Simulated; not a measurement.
# Run report: La$_{2}$O$_{3}$, single-point calculation

- system: La$_{2}$O$_{3}$ (5 atoms in the cell)
- method: DFT, PBE, plane waves, norm-conserving potentials, no spin polarisation

The structure was made by a generator, so it may or may not be a known phase. Figures and captions count atoms from 1; the log counts them from 0 in places.

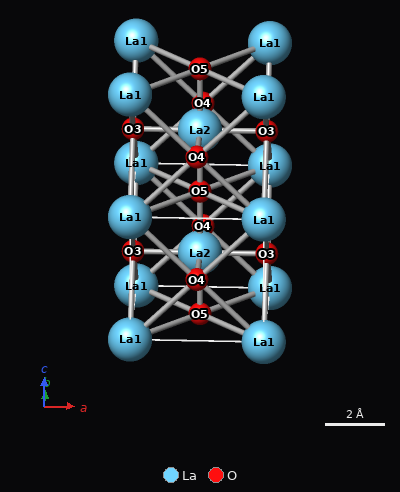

Figure 1. The structure as given in the input (ball-and-stick view of the cell of the calculation, repeated 1 × 1 × 2, seen at an oblique angle; atoms are numbered from 1 in the order of the input).

### Input
```yaml
crystal:
  lattice:
    - [4.5800274998, 0.0, 0.0]
    - [0.0, 4.5800274998, 0.0]
    - [0.0, 0.0, 4.5800274998]
  atoms:
    - { symbol: La, position: [0.0, 0.0, 0.0] }
    - { symbol: La, position: [0.5, 0.5, 0.5] }
    - { symbol: O, position: [0.0, 0.5, 0.5] }
    - { symbol: O, position: [0.5, 0.0, 0.5] }
    - { symbol: O, position: [0.5, 0.5, 0.0] }
basis:
  ecutwfc: 420
kpoints:
  mp_grid: { grid: [8, 8, 8] }
hamiltonian:
  xc: pbe
  pseudopotentials: { kind: nc, accuracy: standard }
scf:
  occupations: { method: gaussian, width: 0.02 }
output:
  forces: true
  eigenvalues: true
  stress: true
```

Launch command:
```bash
dft run input.yaml --threads 1 --pin off --max-ram 2048MiB --backend cpu --events-out ev --progress --plain --runs-dir out
```

### Output
```
Warning: basis.ecutwfc = 420 eV is below the records' recommended 1496.626244 eV, and the density's cutoff is lower with it unless basis.ecutrho_ratio is high enough to keep the records' density cutoff: compare with a run at a higher cutoff
Engine: dft, aarch64-unknown-linux-gnu
Pseudopotentials: kind: nc
Pseudopotential: La, nc, valence charge 11, recommended cutoff 1496.626244 eV (normal), La.nc.paw (PseudoDojo's, or run here from an input of PseudoDojo's; its table is named by hamiltonian.pseudopotentials.accuracy)
Pseudopotential: O, nc, valence charge 6, recommended cutoff 1142.878222 eV (normal), O.nc.paw (PseudoDojo's, or run here from an input of PseudoDojo's; its table is named by hamiltonian.pseudopotentials.accuracy)
Functional definition: PBE
  parameter kappa = 0.804
  parameter beta = 0.06672455060314922
  exchange = pbe_x(kappa = kappa, mu = beta*pi^2/3)
  correlation = pbe_c(beta = beta)
Crystal: 5 atoms, lattice volume = 96.074 Å³
Basis set: ecut = 420 eV, 1863 PW (Γ), exchange–correlation on 64×64×64 points (8 copies of the dense FFT grid, shifted against one another)
Bands: 25, of which v1, the nominal top of the filled ones, is band 20 counted from 1 (19 counted from 0)
Symmetry: 48 space group operations
Space group: Pm-3m (ITA 221), of the structure as read, at distance tolerance 4.6e-5 Å
k-points: 35 of 512
Non-local potential: La, projectors of the file, l = 0: 2, l = 1: 2, l = 2: 2, l = 3: 2
Non-local potential: O, projectors of the file, l = 0: 2, l = 1: 2, l = 2: 1
Initial density: superposition of atomic densities (chi_scale 0.1, normalization cell, long waves kept (reshape's long-wave potential 0.01 eV rms))
Initial wavefunctions: pseudopotential atomic-orbital guess
Functional: x = pbe(κ = 0.804, μ = 0.2195149727645171), c = pbe(β = 0.06672455060314922)
SCF iter   1: F=—  HF=-3248.497065 eV  |F-HF|=—  |Δ(HF+E_count)|=         —  Δρ=1.59e-1  dr2=1.46e1  ethr=3.10e-3  ⟨swp⟩=6.6  Hψ=4593  notcnv=0
preconditioner: auto → Resta (q_TF=auto, 2.358 Å⁻¹)  ε∞=4.5  [insulator: Δε(μ)=0.818 eV  Ē_g=12.086 eV  σ=0.020 eV  W_gap=1.00  n_scr=18 (ndim 8)  ℏωp=22.7 eV  f_vac=0.000  D(μ)=0.00/eV (n_scr^D=0)  ε∞_Penn≈4.5]
SCF iter   2: F=—  HF=-3245.325023 eV  |F-HF|=—  |Δ(HF+E_count)|=    3.17e0  Δρ=5.44e-2  dr2=2.86e0  ethr=3.10e-3  ⟨swp⟩=3.1  Hψ=2366  notcnv=0  defer=34
SCF iter   3: F=—  HF=-3244.768793 eV  |F-HF|=—  |Δ(HF+E_count)|=   5.56e-1  Δρ=3.08e-2  dr2=7.31e-1  ethr=3.10e-3  ⟨swp⟩=2.9  Hψ=1454  notcnv=0  defer=34
SCF iter   4: F=—  HF=-3244.556954 eV  |F-HF|=—  |Δ(HF+E_count)|=   2.12e-1  Δρ=5.59e-3  dr2=3.06e-2  ethr=1.83e-3  ⟨swp⟩=3.5  Hψ=1741  notcnv=0  defer=35
SCF iter   5: F=—  HF=-3244.554720 eV  |F-HF|=—  |Δ(HF+E_count)|=   2.23e-3  Δρ=1.60e-3  dr2=4.53e-3  ethr=7.66e-5  ⟨swp⟩=3.1  Hψ=1545  notcnv=0  defer=35
SCF iter   6: F=—  HF=-3244.554488 eV  |F-HF|=—  |Δ(HF+E_count)|=   2.32e-4  Δρ=5.43e-4  dr2=4.68e-4  ethr=1.13e-5  ⟨swp⟩=2.1  Hψ=1336  notcnv=0  defer=35
SCF iter   7: F=—  HF=-3244.554457 eV  |F-HF|=—  |Δ(HF+E_count)|=   3.14e-5  Δρ=1.88e-4  dr2=5.10e-5  ethr=1.17e-6  ⟨swp⟩=2.0  Hψ=1060  notcnv=0  defer=35
SCF iter   8: F=—  HF=-3244.507731 eV  |F-HF|=—  |Δ(HF+E_count)|=   4.67e-2  Δρ=8.98e-5  dr2=4.50e-6  ethr=1.27e-7  ⟨swp⟩=2.0  Hψ=1488  notcnv=0  defer=35
SCF iter   9: F=—  HF=-3244.507730 eV  |F-HF|=—  |Δ(HF+E_count)|=   7.11e-7  Δρ=1.58e-5  dr2=2.06e-7  ethr=1.13e-8  ⟨swp⟩=2.0  Hψ=1461  notcnv=0  defer=35
SCF iter  10: F=-3244.507730 eV  HF=-3244.507730 eV  |F-HF|=5.03e-8  |Δ(HF+E_count)|=   2.18e-8  Δρ=1.03e-5  dr2=6.21e-8  ethr=2.50e-10  ⟨swp⟩=11.2  Hψ=4952  notcnv=0
SCF 1 converged in 10 iterations: F = -3244.507730 eV  dr2 = 6.21e-8
```

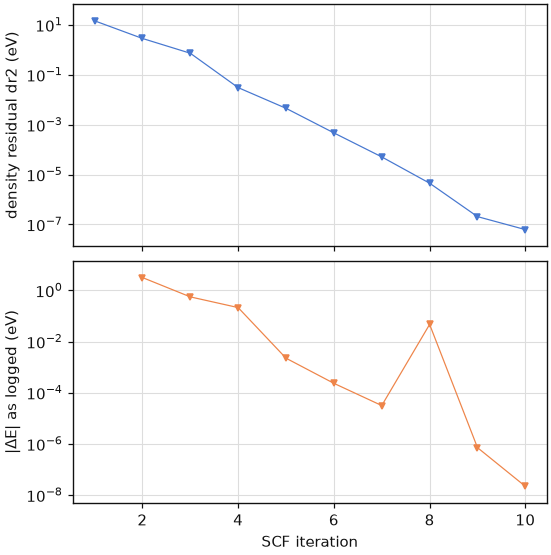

Figure 2. Convergence of the self-consistent field: density residual dr2 and size of the energy change against the SCF iteration. The residual falls at every step.

```
SCF converged after 10 iterations
Free energy (F): -3244.507730 eV
Harris-Foulkes:  -3244.507730 eV  (|F-HF|=5.03e-8)
Internal energy: -3244.507730 eV  (E = F + TS)
E sigma→0 (E₀):  -3244.507730 eV
Fermi energy:    9.973999 eV
--- Per-component energies (eV) ---
  E_band       = -82.605475
  E_kinetic    = 1254.077889
  E_local      = -1893.376254  (includes V_loc(G=0)·N_el)
  E_nonlocal   = 73.184064
  E_hartree    = 597.235779
  E_xc         = -789.323704
  E_vxc        = -710.970981  (∫ρ·V_xc dr)
  E_ewald      = -2486.305506
  E_smearing   = -0.000000  (= −TS)
  E_closure    = 0.000000  (closes the sum)
  Σ components = -3244.507730   (vs F -3244.507730, Δ=0.00e0)
--- Forces (eV/Å), atoms counted from 1 ---
  atom   1  La    -0.00000000     0.00000000     0.00000000
  atom   2  La     0.00000000     0.00000000     0.00000000
  atom   3  O      0.00000000    -0.00000000    -0.00000000
  atom   4  O     -0.00000000    -0.00000000     0.00000000
  atom   5  O      0.00000000     0.00000000     0.00000000
  max |Σ_I F_I| component: 5.77e-29 eV/Å
--- Stress (GPa, compression-positive) ---
        3.395351       0.000000       0.000000
       -0.000000       3.395351       0.000000
        0.000000       0.000000       3.395351
  P = ⅓ Tr σ = 3.3954 GPa (33.954 kbar)
--- Band table (eV; the first three rows and the last of 35) ---
  k-point 0: bands = ["-25.2667", "-20.1311", "-8.5975", "-8.5975", "-8.5975", "-8.4682", "-8.4682", "-8.1086", "-4.4547", "-4.4547", "-4.4547", "7.5776", "7.5776", "7.5776", "7.5855", "7.5855", "7.5855", "9.7407", "9.7407", "9.7407", "10.2069", "10.2069", "10.7936", "11.2001", "11.2001"]
  k-point 1: bands = ["-25.2660", "-20.1256", "-8.7428", "-8.5964", "-8.5964", "-8.5202", "-8.4639", "-8.1198", "-4.4528", "-4.4528", "-4.1123", "7.3562", "7.4416", "7.4416", "7.4685", "7.4991", "7.4991", "9.2112", "9.6995", "9.6995", "10.3632", "10.4578", "11.1325", "11.2522", "11.4258"]
  k-point 2: bands = ["-25.2643", "-20.1117", "-8.9931", "-8.7742", "-8.5910", "-8.5910", "-8.4647", "-8.0029", "-4.4484", "-4.4484", "-3.3377", "7.0898", "7.1002", "7.2521", "7.2521", "7.2982", "7.2982", "8.0913", "9.6626", "9.6626", "10.7596", "10.9797", "11.3919", "11.9546", "11.9546"]
  k-point 34: bands = ["-25.2538", "-20.0051", "-9.3392", "-9.3392", "-9.3392", "-8.6635", "-8.6635", "-8.6635", "-2.1587", "-2.1587", "-2.1587", "5.9653", "5.9653", "5.9653", "6.1455", "6.1455", "7.4573", "8.3697", "8.3697", "8.3697", "11.0855", "11.0855", "11.0855", "12.4612", "12.4612"]
```

### Key numbers

| quantity | value |
| --- | --- |
| outcome | converged |
| space group (tolerance 0.01 Å) | Pm-3m (221) |
| electrons treated | 40 |
| free energy | −3244.5077 eV |
| Fermi energy | 9.974 eV |
| gap on the k-point mesh | 0.47 eV |
| pressure | 3.40 GPa |
| largest force (length of the vector) | under 0.001 eV/Å |
| hardware | 1 thread of Arm Neoverse V2, 24 GiB of memory available, shared host |
| wall time | 5.8 s |
| peak memory | 0.31 GiB |

### Remarks

Settings chosen away from the usual ones: hamiltonian.pseudopotentials set to {"kind": "nc", "accuracy": "standard"}. These settings are looser than, or depart from, a standard set-up, so the numbers are not reference values for this system. Warnings of the run: the cutoff is below the recommended one.
